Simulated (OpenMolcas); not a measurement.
**CHNO: single-point calculation (part 2 of 2)**

CHNO, SMILES N=C=O; FNO-MP2/cc-pVTZ, RHF (OpenMolcas 26.06). The geometry comes from this level: PBE0-D4/def2-TZVP.

Geometry of the input (Å):
```
N  0.5050  -0.3908  -0.4226
C  -0.4623  0.1608  0.0464
O  -1.4618  0.6452  0.3834
H  1.4190  -0.4152  -0.0072
```

### The program's output, continued
```
::    Total SCF energy                               -167.8298041682
      One-electron energy                            -346.3284927881
      Two-electron energy                             119.0180945646
      Nuclear repulsion energy                         59.4805940552
      Kinetic energy (interpolated)                   167.5917762004
      Virial theorem                                    1.0014202843
      Total spin, S(S+1)                                0.0000000000
      Total spin, S                                     0.0000000000
      Max non-diagonal density matrix element           0.0000015608
      Max non-diagonal Fock matrix element              0.0000003445

      All orbitals with orbital energies smaller than  E(LUMO)+0.5 are printed

++    Molecular orbitals:
      -------------------

      Title: SCF orbitals

      Molecular orbitals for symmetry species 1: a

          Orbital            1         2         3         4         5         6         7         8         9        10
          Energy          -20.6201  -15.5886  -11.4098   -1.4777   -1.2634   -0.8135   -0.7313   -0.6583   -0.6473   -0.4842
          Occ. No.          2.0000    2.0000    2.0000    2.0000    2.0000    2.0000    2.0000    2.0000    2.0000    2.0000

          Orbital           11        12        13        14        15        16        17        18        19        20
          Energy           -0.4520    0.1316    0.1721    0.2308    0.2538    0.3641    0.4136    0.4280    0.5379    0.5768
          Occ. No.          2.0000    0.0000    0.0000    0.0000    0.0000    0.0000    0.0000    0.0000    0.0000    0.0000

--

++    Molecular charges:
      ------------------

      Mulliken charges per centre and basis function type
      ---------------------------------------------------

                N1      C2      O3      H4
      1s       3.4720  3.1098  3.7422  0.6921
      2px      1.0146  0.7619  1.3918  0.0211
      2pz      1.4243  0.6848  1.5436  0.0230
      2py      1.4016  0.7362  1.5707  0.0222
      3d2+     0.0080  0.0776  0.0104  0.0010
      3d1+     0.0121  0.0730  0.0093  0.0019
      3d0      0.0055  0.0346  0.0049  0.0006
      3d1-     0.0066  0.0263  0.0031  0.0002
      3d2-     0.0058  0.0634  0.0102  0.0015
      4f3+     0.0010  0.0084  0.0005  0.0000
      4f2+     0.0006  0.0033  0.0003  0.0000
      4f1+     0.0003  0.0051  0.0004  0.0000
      4f0      0.0004  0.0014  0.0002  0.0000
      4f1-     0.0002  0.0016  0.0001  0.0000
      4f2-     0.0006  0.0036  0.0004  0.0000
      4f3-     0.0006  0.0023  0.0006  0.0000
      Total    7.3542  5.5934  8.2888  0.7636

      N-E     -0.3542  0.4066 -0.2888  0.2364

      Total electronic charge=   22.000000

      Total            charge=   -0.000000
--

++    Molecular properties:
      ---------------------

      Charge (e):
                      =   -0.0000
      Dipole Moment (debye):
      Origin of the operator (angstrom)=   -0.4750    0.1479    0.0178
                   X=  2.1830E+00               Y= -2.1067E-01               Z=  7.2841E-01           Total=  2.3110E+00
      Quadrupole Moment (debye*angstrom):
      Origin of the operator (angstrom)=   -0.4750    0.1479    0.0178
                  XX= -1.4469E+01              XY=  6.4505E-01              XZ=  2.2078E+00              YY= -1.7464E+01
                  YZ= -1.0805E+00              ZZ= -1.7414E+01
      In traceless form (debye*angstrom)
                  XX=  2.9699E+00              XY=  9.6758E-01              XZ=  3.3117E+00              YY= -1.5222E+00
                  YZ= -1.6207E+00              ZZ= -1.4477E+00
--

--- Stop Module: scf /rc=_RC_ALL_IS_WELL_ ---
--- Module scf spent 2 seconds ---

--- Start Module: mbpt2 ---

                                               &MBPT2

                       available to each process: 1.9 GB of memory, 1 thread

WARNING!
Default frozen orbitals as non valence orbitals is overwritten by user input.
Default values:   3

      Cartesian coordinates in angstrom:
      -----------------------------------------------------
      No.  Label        X            Y            Z
      -----------------------------------------------------
       1   N1         0.50500000  -0.39080000  -0.42260000
       2   C2        -0.46230000   0.16080000   0.04640000
       3   O3        -1.46180000   0.64520000   0.38340000
       4   H4         1.41900000  -0.41520000  -0.00720000
      -----------------------------------------------------
      Nuclear repulsion energy =   59.48059406

      Contents of RUNFILE file:
      -------------------------

      Symmetry species                           1
                                                 a
      Number of basis functions                104
      Frozen occupied orbitals                   3
      Active occupied orbitals                   8
      Active external orbitals                  93
      Deleted external orbitals                  0

      Reference numbers of frozen occupied orbitals according to the original input sequence
      symmetry species 1                        1  2  3

      Energies of the active occupied orbitals

      symmetry species 1                    -1.477723     -1.263406     -0.813526     -0.731270     -0.658275
                                            -0.647315     -0.484166     -0.452019

      Energies of the active external orbitals

      symmetry species 1                     0.131644      0.172141      0.230845      0.253807      0.364102
                                             0.413586      0.427985      0.537887      0.576821      0.632816
                                             0.641035      0.670047      0.701981      0.735975      0.817098
                                             0.897963      0.898354      0.957610      0.974416      1.132688
                                             1.205236      1.252664      1.356846      1.413475      1.491497
                                             1.555240      1.680384      1.800157      1.838318      1.868907
                                             1.907396      2.088141      2.155119      2.274746      2.314934
                                             2.362607      2.367091      2.519291      2.737519      2.842846
                                             2.869657      2.893216      3.117052      3.170738      3.171799
                                             3.208110      3.216600      3.369681      3.417629      3.430017
                                             3.627672      3.633282      3.736477      3.804307      3.809222
                                             3.954280      3.960892      4.175827      4.185730      4.358327
                                             4.411092      4.455922      4.527206      4.702934      4.822039
                                             4.832882      5.024078      5.094309      5.114341      5.362359
                                             5.474499      5.560891      5.561504      5.734181      5.910002
                                             5.917193      5.983778      6.027249      6.243496      6.312602
                                             6.583962      6.714391      6.804552      6.818875      6.985849
                                             7.289907      7.324412      7.540749      7.547844      7.667929
                                             8.601070     14.423973     15.658145

      ********************************************************************************************************
      *                                               Results                                                *
      ********************************************************************************************************

-------------------------------------------------------
 Start FNO-MP2 section
-------------------------------------------------------

 NOs specified:  80% of the total virtual space
 ------------------------------------------------------
    Symm.     Trace     (Full Dmat)     (Partial Dmat)
 ------------------------------------------------------
       1               0.389104E-01      0.388283E-01
 ------------------------------------------------------
   Sum :               0.389104E-01      0.388283E-01
 ------------------------------------------------------

 Secondary orbitals after selection:  74
 Deleted orbitals after selection:    19

 Energies of the active virtual orbitals

 symmetry species 1                          0.196074      0.250048      0.358515      0.441960      0.448103
                                             0.508206      0.672916      0.712263      0.736654      0.739944
                                             0.765887      0.841944      0.885224      0.987734      1.057716
                                             1.148052      1.217759      1.290460      1.291635      1.437305
                                             1.622882      1.761851      1.820501      1.886575      2.011796
                                             2.121679      2.220672      2.313487      2.364929      2.522070
                                             2.530706      2.782507      2.853463      2.918903      2.933688
                                             3.131306      3.162927      3.166052      3.240644      3.317853
                                             3.421864      3.457897      3.522135      3.646819      3.864039
                                             3.980082      4.021889      4.257236      4.301609      4.399999
                                             4.421412      4.442385      4.480319      4.597836      4.720332
                                             4.736719      4.954264      5.068645      5.093316      5.374968
                                             5.421963      5.561402      5.563117      5.831106      5.876369
                                             6.044990      6.192035      6.203384      6.740506      6.757067
                                             6.800352      6.894444      7.031567      7.264112

-------------------------------------------------------
 End FNO-MP2 section
-------------------------------------------------------

       SCF energy                           =     -167.8298041682 a.u.
       Second-order correlation energy      =       -0.5723611178 a.u.
       ( Opposite-Spin contribution         =       -0.4207016258 )
       ( Same-Spin contribution             =       -0.1505260372 )
       ( Truncation error estimate          =       -0.0011334548 )

       Total energy                         =     -168.4021652861 a.u.

       Reference weight ( Cref**2 )         =        0.85976

::    Total MBPT2 energy                             -168.4021652861

       Zeroth-order energy (E0)             =      -48.8117096036 a.u.

       Shanks-type energy S1(E)             =     -168.4049310864 a.u.

--- Stop Module: mbpt2 /rc=_RC_ALL_IS_WELL_ ---

.##################.
.# Happy landing! #.
.##################.

    Timing: Wall=5.86 User=3.83 System=0.43
```

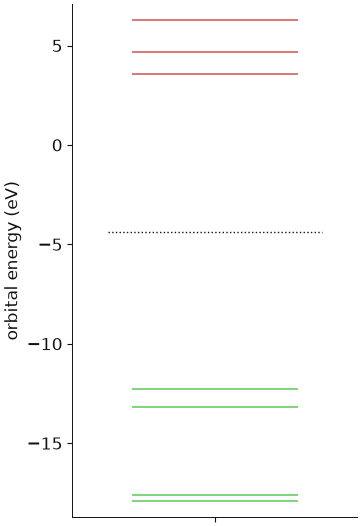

Orbital energies near the frontier (SCF reference); the dotted line parts filled from empty levels, and levels within 0.02 eV of each other stand side by side. Highest filled −12.30 eV, lowest empty 3.58 eV, 15.88 eV apart.

### Results in brief

```csv
quantity,value
outcome,converged
total energy,−168.402165 hartree
SCF energy,−167.829804 hartree
correlation energy,−0.572361 hartree
basis functions,104
HOMO of the SCF reference,−12.30 eV
LUMO of the SCF reference,3.58 eV
wall time,6.3 s
peak memory,0.094 GiB
```

Hardware: one thread of Arm Neoverse V1. The host was shared with other jobs.
